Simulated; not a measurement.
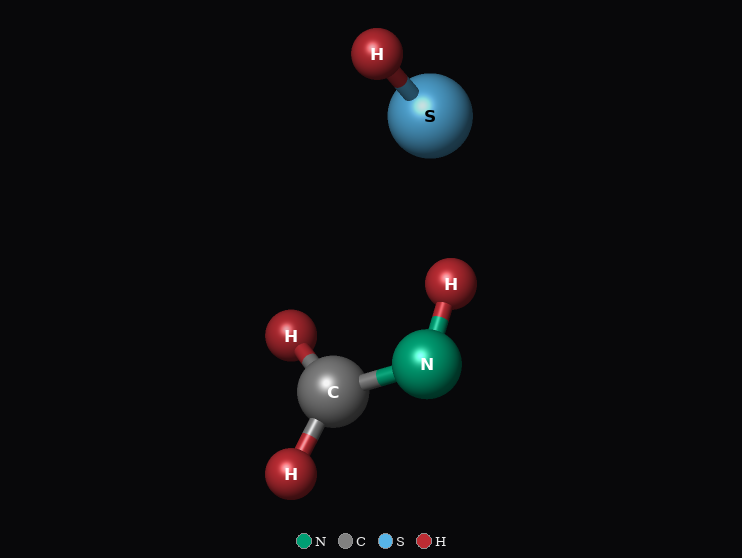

State: charge −1, singlet. The geometry was computed by an optimisation with PBE0-D4/def2-TZVPD. No frequency run is at hand to confirm it as a minimum. Method: RHF-CCSD(T), frozen core/def2-TZVPPD.

What does the calculation give?

The species is CH4NS(-).
- T1 diagnostic: 0.012

Timing: the CCSD(T)/def2-TZVPPD run behind this (7 atoms in its input) needed 13 s (wall time) on 2 threads of Intel Xeon 6975P-C. The host was shared with other jobs. The program was a development build.
